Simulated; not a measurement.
## C₂H₆AlCl: geometry relaxation

System: C₂H₆AlCl.
Method: B3LYP/6-31G*, RKS.

The geometry comes from this level: PBE0-D4/def2-TZVP. Figures and captions count atoms from 1; the log counts them from 0 in places.

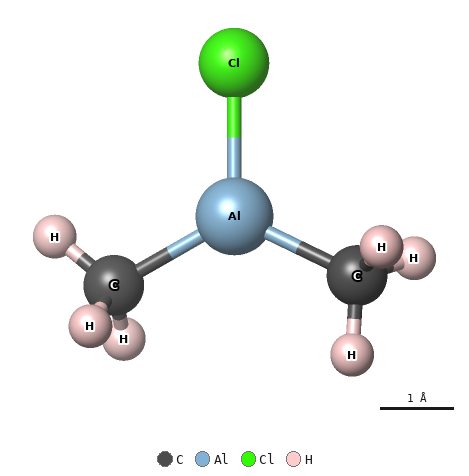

The structure as given in the input (ball-and-stick view, seen at a tilt). Sticks mark near contacts.

Input:
```yaml
crystal:
  periodic: [false, false, false]
  atoms:
    - {symbol: C, position_ang: [-0.517700, 1.358200, -0.989200]}
    - {symbol: Al, position_ang: [-0.252300, -0.446600, -0.322400]}
    - {symbol: C, position_ang: [0.742200, -0.932200, 1.273500]}
    - {symbol: Cl, position_ang: [-1.112300, -2.038200, -1.415400]}
    - {symbol: H, position_ang: [-1.121400, 1.383800, -1.898300]}
    - {symbol: H, position_ang: [-1.010200, 1.981400, -0.235400]}
    - {symbol: H, position_ang: [0.443800, 1.835600, -1.206000]}
    - {symbol: H, position_ang: [0.102400, -1.471200, 1.979300]}
    - {symbol: H, position_ang: [1.158700, -0.063300, 1.788800]}
    - {symbol: H, position_ang: [1.566900, -1.607500, 1.025200]}
basis:
  gaussian:
    orbitals: "6-31G*"
hamiltonian:
  xc: {name: B3LYP}
relax:
  f_tol: 0.002
output: {orbitals: {seedname: orbitals}}
```

Run on 1 thread of Arm Neoverse V1, 24 GiB of memory available, shared host.

Launched with:
```bash
dft run in.yaml --threads 1 --pin off --max-ram 3480MiB --events-out events.jsonl --progress --plain --runs-dir runs
```

Output:
```
The last accepted step is kept in runs//last_step.txt (removed where the run ends without a failure and the disk answers)
Functional definition: B3LYP
  name "B3LYP"
  parameter a0 = 0.2
  parameter ax = 0.72
  parameter ac = 0.81
  exchange = (1 - a0 - ax)*slater_x + ax*b88_x + a0*exact_x
  correlation = (1 - ac)*vwn_rpa_c + ac*lyp_c
891 factors; integrals over basis functions are off by at most 3.9e-4 eV
mean field evaluation 1: about -21284.6948 eV, gradient 6.3e1 eV
mean field evaluation 2: about -21280.7450 eV, gradient 7.0e1 eV
mean field evaluation 4: about -21294.1209 eV, gradient 2.2e0 eV
mean field evaluation 8: about -21294.1439 eV, gradient 5.4e-2 eV
mean field -21294.14393693 eV, -782.5453559929 hartree, gradient 5.3e-5 eV, S^2 0.000000; 0 other end points of the search recorded, 0 dependent functions left out
the calculation of the forces begins
reference -21294.14418527 eV, -782.5453651193 hartree; 24, 24 occupied and 56, 56 virtual orbitals, 891 factors
relax step   1: F+E_penalty+E_count = -21294.14393693 eV  Δ(F+E_penalty+E_count) = +0.000e0 eV  max|allowed force component| = 2.865e-1 eV/Å  Δτ_max = 0.0000 Å  (24 SCF iters, accepted)
these checks for a lower state are left out or cut short: starts, cluster_reference, orbital_swaps, neighbouring_geometries, increment
891 factors; integrals over basis functions are off by at most 3.9e-4 eV
mean field evaluation 16: about -21294.1435 eV, gradient 1.2e-3 eV
mean field -21294.15325211 eV, -782.5456983194 hartree, gradient 1.7e-5 eV, S^2 0.000000; 0 other end points of the search recorded, 0 dependent functions left out
the calculation of the forces begins
reference -21294.15350088 eV, -782.5457074616 hartree; 24, 24 occupied and 56, 56 virtual orbitals, 891 factors
relax step   2: F+E_penalty+E_count = -21294.15325211 eV  Δ(F+E_penalty+E_count) = -9.315e-3 eV  max|allowed force component| = 6.163e-2 eV/Å  Δτ_max = 0.0185 Å  (27 SCF iters, accepted)
these checks for a lower state are left out or cut short: starts, cluster_reference, orbital_swaps, neighbouring_geometries, increment
891 factors; integrals over basis functions are off by at most 3.9e-4 eV
mean field -21294.15409906 eV, -782.5457294442 hartree, gradient 2.2e-5 eV, S^2 0.000000; 0 other end points of the search recorded, 0 dependent functions left out
the calculation of the forces begins
reference -21294.15434797 eV, -782.5457385918 hartree; 24, 24 occupied and 56, 56 virtual orbitals, 891 factors
relax step   3: F+E_penalty+E_count = -21294.15409906 eV  Δ(F+E_penalty+E_count) = -8.470e-4 eV  max|allowed force component| = 1.895e-2 eV/Å  Δτ_max = 0.0081 Å  (22 SCF iters, accepted)
these checks for a lower state are left out or cut short: starts, cluster_reference, orbital_swaps, neighbouring_geometries, increment
891 factors; integrals over basis functions are off by at most 3.9e-4 eV
mean field -21294.15412021 eV, -782.5457302216 hartree, gradient 2.9e-5 eV, S^2 0.000000; 0 other end points of the search recorded, 0 dependent functions left out
the calculation of the forces begins
reference -21294.15436913 eV, -782.5457393691 hartree; 24, 24 occupied and 56, 56 virtual orbitals, 891 factors
relax step   4: F+E_penalty+E_count = -21294.15412021 eV  Δ(F+E_penalty+E_count) = -2.115e-5 eV  max|allowed force component| = 4.693e-3 eV/Å  Δτ_max = 0.0018 Å  (19 SCF iters, accepted)
these checks for a lower state are left out or cut short: starts, cluster_reference, orbital_swaps, neighbouring_geometries, increment
891 factors; integrals over basis functions are off by at most 3.9e-4 eV
mean field evaluation 32: about -21294.1444 eV, gradient 8.9e-2 eV
mean field -21294.15412086 eV, -782.5457302454 hartree, gradient 2.9e-5 eV, S^2 0.000000; 0 other end points of the search recorded, 0 dependent functions left out
the calculation of the forces begins
reference -21294.15436977 eV, -782.5457393927 hartree; 24, 24 occupied and 56, 56 virtual orbitals, 891 factors
relax step   5: F+E_penalty+E_count = -21294.15412086 eV  Δ(F+E_penalty+E_count) = -6.460e-7 eV  max|allowed force component| = 4.181e-3 eV/Å  Δτ_max = 0.0021 Å  (19 SCF iters, accepted)
these checks for a lower state are left out or cut short: starts, cluster_reference, orbital_swaps, neighbouring_geometries, increment
891 factors; integrals over basis functions are off by at most 3.9e-4 eV
mean field -21294.15412378 eV, -782.5457303528 hartree, gradient 1.3e-5 eV, S^2 0.000000; 0 other end points of the search recorded, 0 dependent functions left out
the calculation of the forces begins
reference -21294.15437269 eV, -782.5457395000 hartree; 24, 24 occupied and 56, 56 virtual orbitals, 891 factors
relax step   6: F+E_penalty+E_count = -21294.15412378 eV  Δ(F+E_penalty+E_count) = -2.924e-6 eV  max|allowed force component| = 5.930e-4 eV/Å  Δτ_max = 0.0007 Å  (18 SCF iters, accepted)
```

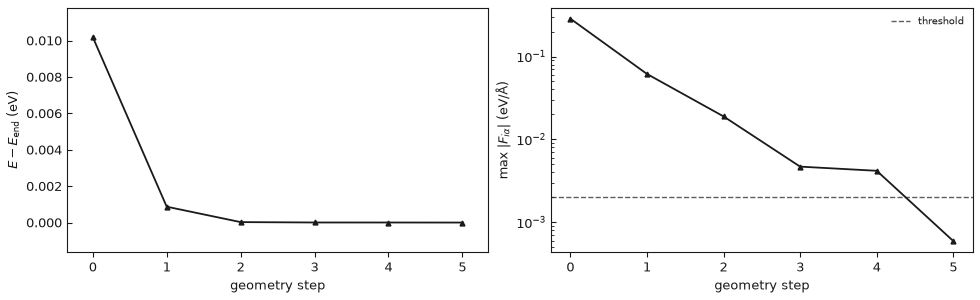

Progress of the relaxation, step by step (the first geometry is step 0 here and step 1 in the log).

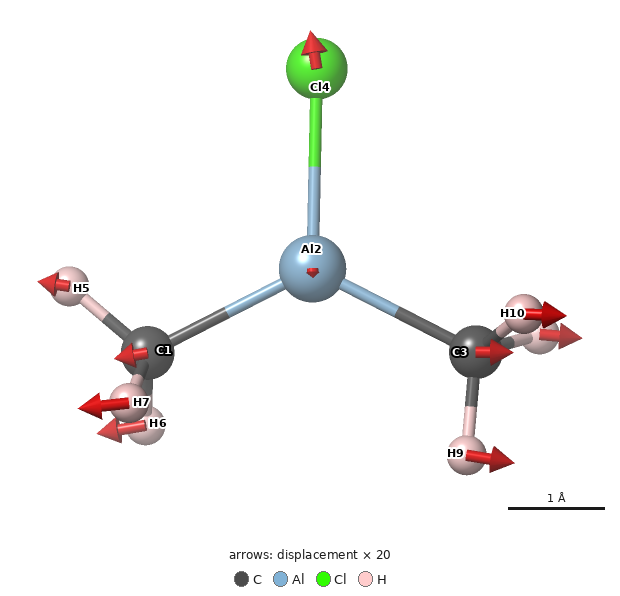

The starting structure with the displacements as red arrows, magnified 20 times (ball-and-stick view, seen on its broad side). The two geometries are laid on each other by the best rigid fit. Over 5 geometry steps the energy falls by 0.010 eV. The largest force component goes from 0.29 to 0.00059 eV/Å. The largest move after the best rigid fit is that of H7, 0.027 Å. By element the largest moves are H 0.027 Å, Cl 0.021 Å, C 0.020 Å, Al 0.005 Å. Among the contacts that change: Al2–Cl4 2.114 → 2.139 Å, Al2–C3 1.942 → 1.958 Å. (Atoms are counted from 1 in the order of the input.)

```
891 factors; integrals over basis functions are off by at most 3.9e-4 eV
mean field -21294.15412378 eV, -782.5457303528 hartree, gradient 1.3e-5 eV, S^2 0.000000; 1 other end points of the search recorded, 0 dependent functions left out
the calculation of the forces begins
reference -21294.15437269 eV, -782.5457395000 hartree; 24, 24 occupied and 56, 56 virtual orbitals, 891 factors
Total energy: -21294.15437269 eV, -782.5457395000 hartree
Atom 0 at    -0.522947     1.372324    -0.999271 Å, force    -0.000291    -0.000332    -0.000272 eV/Å
Atom 1 at    -0.250027    -0.443193    -0.319716 Å, force     0.000128     0.000383     0.000200 eV/Å
Atom 2 at     0.749516    -0.945268     1.286820 Å, force    -0.000199    -0.000088    -0.000317 eV/Å
Atom 3 at    -1.121370    -2.051027    -1.428715 Å, force     0.000253     0.000230     0.000261 eV/Å
Atom 4 at    -1.129333     1.393077    -1.910530 Å, force    -0.000191     0.000593    -0.000365 eV/Å
Atom 5 at    -1.020029     2.001977    -0.249062 Å, force     0.000005    -0.000113     0.000155 eV/Å
Atom 6 at     0.437694     1.855532    -1.223318 Å, force     0.000142    -0.000123    -0.000019 eV/Å
Atom 7 at     0.109020    -1.484538     1.996489 Å, force     0.000071    -0.000297     0.000412 eV/Å
Atom 8 at     1.169917    -0.076978     1.807579 Å, force    -0.000196     0.000098    -0.000332 eV/Å
Atom 9 at     1.577659    -1.621906     1.039826 Å, force     0.000279    -0.000350     0.000278 eV/Å
Dipole moment:     0.213306     0.390248     0.271746 e Å
```

Trajectory as extended XYZ (Å, eV, eV/Å), 6 frames, from step=1 to step=6:
```
10
Properties=species:S:1:pos:R:3:forces:R:3 step=1 energy=-21294.14394
C    -0.5177    1.3582   -0.9892   -0.0156   0.0486  -0.0331
Al   -0.2523   -0.4466   -0.3224    0.0707   0.1414   0.0888
C     0.7422   -0.9322    1.2735    0.0188  -0.0535   0.0413
Cl   -1.1123   -2.0382   -1.4154   -0.1548  -0.2865  -0.1969
H    -1.1214    1.3838   -1.8983   -0.0561   0.0396  -0.0897
H    -1.0102    1.9814   -0.2354   -0.0581   0.0792   0.0590
H     0.4438    1.8356   -1.2060    0.0857   0.0642  -0.0374
H     0.1024   -1.4712    1.9793   -0.0397  -0.0472   0.0937
H     1.1587   -0.0633    1.7888    0.0521   0.0756   0.0686
H     1.5669   -1.6075    1.0252    0.0971  -0.0614   0.0056
10
Properties=species:S:1:pos:R:3:forces:R:3 step=2 energy=-21294.15325
C    -0.5212    1.3663   -0.9958   -0.0067   0.0468  -0.0181
Al   -0.2520   -0.4459   -0.3221    0.0055   0.0125   0.0067
C     0.7462   -0.9400    1.2808    0.0209  -0.0348   0.0387
Cl   -1.1199   -2.0518   -1.4253   -0.0345  -0.0616  -0.0443
H    -1.1259    1.3960   -1.9069   -0.0173  -0.0018  -0.0254
H    -1.0156    1.9937   -0.2432   -0.0184   0.0185   0.0214
H     0.4404    1.8477   -1.2152    0.0286   0.0136  -0.0101
H     0.1085   -1.4792    1.9919   -0.0183  -0.0101   0.0201
H     1.1648   -0.0709    1.7992    0.0153   0.0315   0.0188
H     1.5749   -1.6158    1.0367    0.0249  -0.0145  -0.0078
10
Properties=species:S:1:pos:R:3:forces:R:3 step=3 energy=-21294.15410
C    -0.5228    1.3710   -0.9989    0.0007   0.0189  -0.0019
Al   -0.2512   -0.4447   -0.3211   -0.0011  -0.0035  -0.0012
C     0.7487   -0.9442    1.2853    0.0086  -0.0069   0.0143
Cl   -1.1220   -2.0536   -1.4284   -0.0014  -0.0009  -0.0021
H    -1.1284    1.3967   -1.9106    0.0001  -0.0056   0.0010
H    -1.0190    1.9998   -0.2472    0.0010  -0.0034  -0.0021
H     0.4389    1.8536   -1.2206   -0.0028  -0.0030   0.0003
H     0.1096   -1.4834    1.9965   -0.0009   0.0023  -0.0036
H     1.1684   -0.0748    1.8051   -0.0015  -0.0004  -0.0022
H     1.5779   -1.6204    1.0399   -0.0027   0.0024  -0.0025
10
Properties=species:S:1:pos:R:3:forces:R:3 step=4 energy=-21294.15412
C    -0.5229    1.3718   -0.9992    0.0009   0.0047   0.0008
Al   -0.2507   -0.4440   -0.3204    0.0001  -0.0009   0.0003
C     0.7492   -0.9449    1.2862    0.0017  -0.0013   0.0028
Cl   -1.1219   -2.0525   -1.4286    0.0003   0.0013   0.0002
H    -1.1288    1.3950   -1.9108    0.0001  -0.0020   0.0005
H    -1.0197    2.0009   -0.2482    0.0005  -0.0014  -0.0014
H     0.4383    1.8547   -1.2219   -0.0017  -0.0012   0.0000
H     0.1094   -1.4841    1.9966    0.0001   0.0008  -0.0014
H     1.1692   -0.0759    1.8064   -0.0008  -0.0009  -0.0011
H     1.5779   -1.6212    1.0399   -0.0012   0.0009  -0.0005
10
Properties=species:S:1:pos:R:3:forces:R:3 step=5 energy=-21294.15412
C    -0.5232    1.3724   -0.9996    0.0012   0.0032   0.0016
Al   -0.2498   -0.4427   -0.3194   -0.0022  -0.0042  -0.0030
C     0.7495   -0.9456    1.2869    0.0018   0.0024   0.0025
Cl   -1.1210   -2.0506   -1.4282   -0.0006  -0.0010  -0.0008
H    -1.1295    1.3934   -1.9109    0.0001  -0.0019   0.0005
H    -1.0203    2.0021   -0.2494    0.0004   0.0005  -0.0002
H     0.4375    1.8556   -1.2236   -0.0003   0.0005   0.0002
H     0.1091   -1.4850    1.9966   -0.0005   0.0005  -0.0008
H     1.1700   -0.0774    1.8077    0.0005  -0.0006   0.0009
H     1.5777   -1.6223    1.0400   -0.0006   0.0005  -0.0008
10
Properties=species:S:1:pos:R:3:forces:R:3 step=6 energy=-21294.15412
C    -0.5229    1.3723   -0.9993   -0.0003  -0.0003  -0.0003
Al   -0.2500   -0.4432   -0.3197    0.0001   0.0004   0.0002
C     0.7495   -0.9453    1.2868   -0.0002  -0.0001  -0.0003
Cl   -1.1214   -2.0510   -1.4287    0.0003   0.0002   0.0003
H    -1.1293    1.3931   -1.9105   -0.0002   0.0006  -0.0004
H    -1.0200    2.0020   -0.2491    0.0000  -0.0001   0.0002
H     0.4377    1.8555   -1.2233    0.0001  -0.0001   0.0000
H     0.1090   -1.4845    1.9965    0.0001  -0.0003   0.0004
H     1.1699   -0.0770    1.8076   -0.0002   0.0001  -0.0003
H     1.5777   -1.6219    1.0398    0.0003  -0.0003   0.0003
```

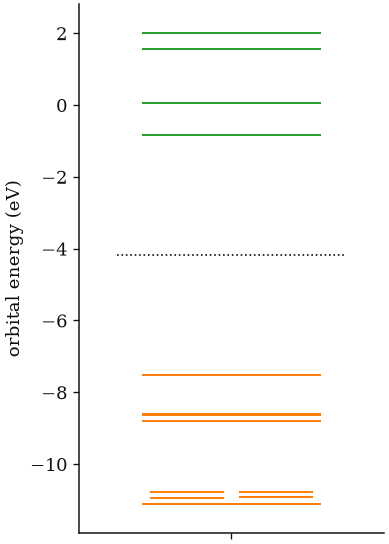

Orbital energies near the frontier; the dotted line parts filled from empty levels, and levels within 0.02 eV of each other stand side by side. Highest filled −7.53 eV, lowest empty −0.85 eV, 6.68 eV apart.

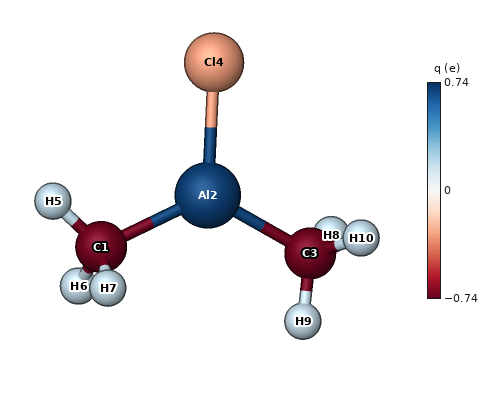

Mulliken charges, as the colour of each atom (ball-and-stick view, seen at a tilt; atoms are numbered from 1 in the order of the input). By element: C −0.71, Al +0.68, Cl −0.31 and H +0.17 to +0.18 e.

Summary:

| quantity | value |
| --- | --- |
| outcome | converged |
| total energy | −782.545740 hartree |
| basis functions | 80 |
| largest force | 0.001 eV/Å |
| SCF solution under orbital rotations | stable |
| HOMO | −7.53 eV |
| LUMO | −0.85 eV |
| dipole moment | 2.50 D |
| wall time | 28 s |
| peak memory | 0.16 GiB |
